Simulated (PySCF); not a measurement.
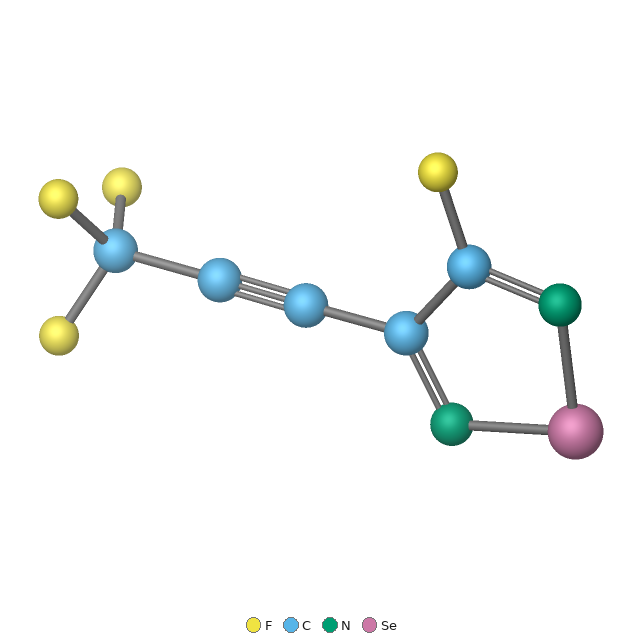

Multiple sticks mark multiple bonds (one Kekulé form).

The computed structure is the end point of a GFN2-xTB optimisation. No frequency run is at hand to confirm it as a minimum.

What is the molecular formula?

C₅F₄N₂Se, 12 atoms: 5 carbon, 4 fluorine, 2 nitrogen and 1 selenium.

Does it have rings?

Independent rings (smallest set): 1 of 5 members, 1 of them aromatic.

Name some functional groups or characteristic bonds that it holds.

Among them: alkyne, C–F bond.

How many bonds of each kind are drawn?

4 C–F, 4 C–C, 2 C–N, 2 N–Se.

Give a SMILES string for it.

Fc1n[se]nc1C#CC(F)(F)F

More results for the same structure follow; atom numbers are the same in all pictures, views and colours differ.

## Symmetry

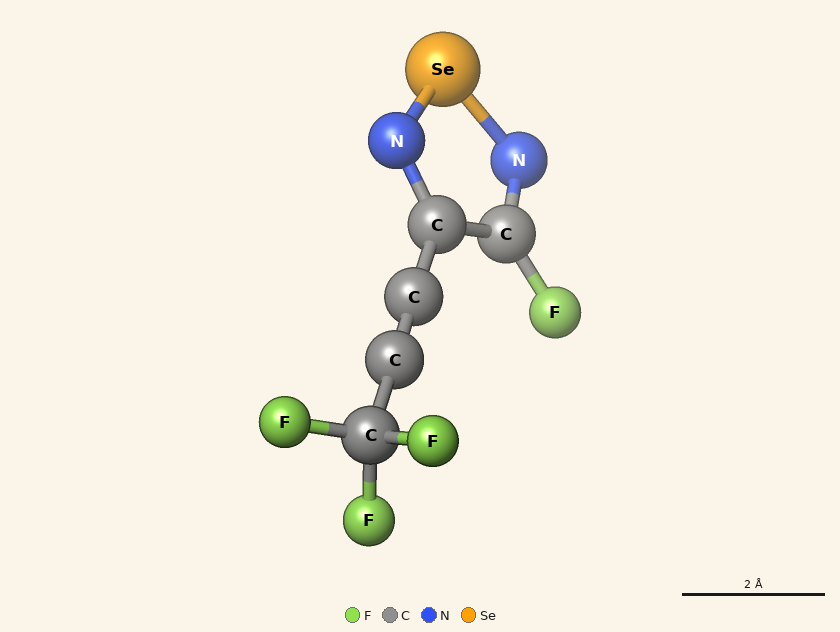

Distant atoms are faded towards the background colour. No frequency run is at hand to confirm it as a minimum. Masses are those of the most abundant isotopes; constants are for the rigid equilibrium geometry.

What kind of rotor is it, and what are its rotational constants in cm⁻¹?

An asymmetric top (C1): A = 0.0600, B = 0.00828, C = 0.00756 cm⁻¹. Ray's parameter κ is −0.97, close to the prolate limit.

## Electronic properties

No frequency run is at hand to confirm it as a minimum. Method: PBE0/pcSseg-1, gas phase (PySCF 2.14.0).

Give the dipole moment at this level.

3.01 D.

Give the HOMO energy (Kohn–Sham orbital) at this level.

−8.06 eV.

What is the HOMO–LUMO gap?

5.19 eV.

## Ring current

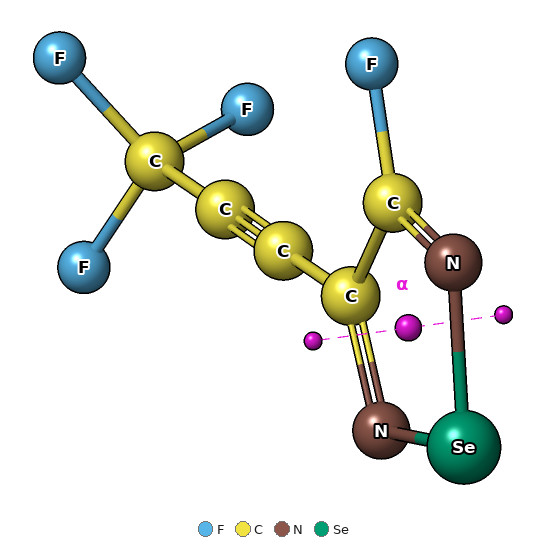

The small points mark where nucleus-independent chemical shifts (NICS) were computed: at the centre of each lettered ring and 1 Å above and below it. No frequency run is at hand to confirm it as a minimum. Properties computed with GIAO PBE0/pcSseg-1 NMR shielding, non-relativistic, gas phase (PySCF 2.14.0).

Give NICS(0), NICS(1) and the out-of-plane component NICS(1)zz for each ring (means of the two sides).

| ring | members | NICS(0) | NICS(1) | NICS(1)zz |
| --- | --- | --- | --- | --- |
| α | C2N2Se | −13.0 | −11.0 | −25.4 |

Values in ppm.

What do the values say about the ring currents?

Ring α: diatropic, as in an aromatic ring. NICS is one index among several.

## NMR shielding

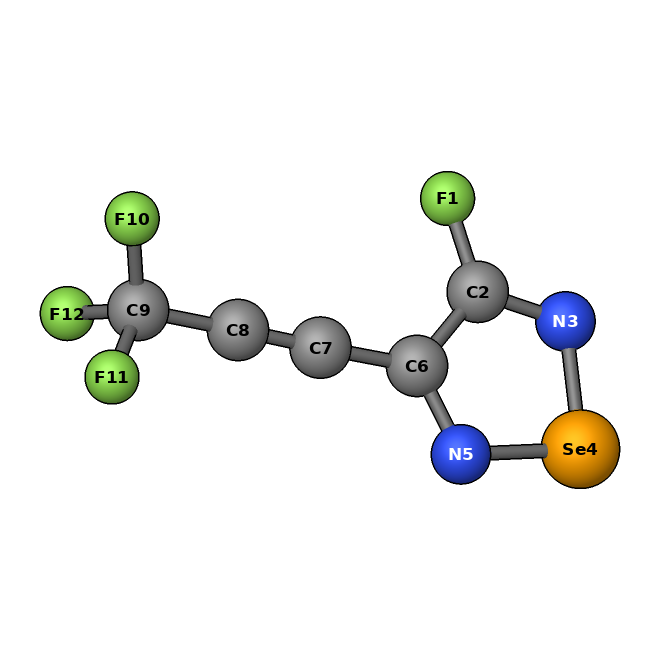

No frequency run is at hand to confirm it as a minimum. Level of theory: GIAO PBE0/pcSseg-1 NMR shielding, non-relativistic, gas phase (PySCF 2.14.0). Principal shieldings σ11 ≤ σ22 ≤ σ33, span Ω = σ33 − σ11, skew κ = 3(σiso − σ22)/Ω.

Which F atom has the most anisotropic shielding?

F1, with a span of 310 ppm.

Give the shielding tensors of the F atoms.

```csv
atom,σ11,σ22,σ33,σiso,Ω,κ
F1,88.5,307.5,398.2,264.7,309.8,−0.41
F10,148.2,218.2,339.1,235.2,190.9,0.27
F11,145.6,217.3,336.3,233.1,190.7,0.25
F12,146.1,216.4,338.3,233.6,192.2,0.27
```

Shieldings and span in ppm.

## Charges

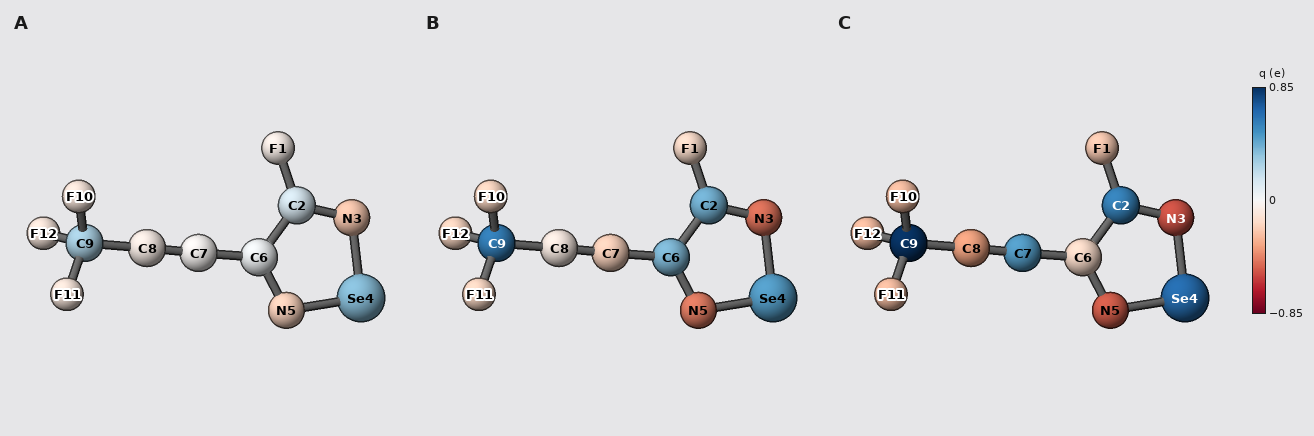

Atomic charges of one calculation by 3 schemes, on one colour scale. No frequency run is at hand to confirm it as a minimum. Method: PBE0/pcSseg-1 (PySCF 2.14.0).

The schemes are ESP-fitted, Hirshfeld, Mulliken. Which panel shows which?

A Hirshfeld, B ESP-fitted, C Mulliken.

List the charges (e), one line for each set of equivalent atoms.

```csv
atom,Hirshfeld,ESP-fitted,Mulliken
F1,−0.05,−0.15,−0.22
C2,0.14,0.40,0.57
N3,−0.22,−0.46,−0.54
Se4,0.35,0.47,0.65
N5,−0.19,−0.44,−0.51
C6,0.03,0.37,−0.15
C7,−0.01,−0.19,0.47
C8,−0.06,−0.07,−0.34
C9,0.27,0.58,0.83
F10,−0.09,−0.18,−0.26
F11,−0.09,−0.17,−0.26
F12,−0.09,−0.18,−0.26
```

Mulliken values depend strongly on the basis set and can even reverse the polarity of a bond. The geometry is semi-empirical. Around Se such bond lengths and angles can be off by a tenth of an ångström or more and by several degrees, and values that hang on the shape move with them.

The PBE0/pcSseg-1 NMR shielding run behind this (12 atoms in its input) needed 39 s (wall time) on one thread (processor not recorded).
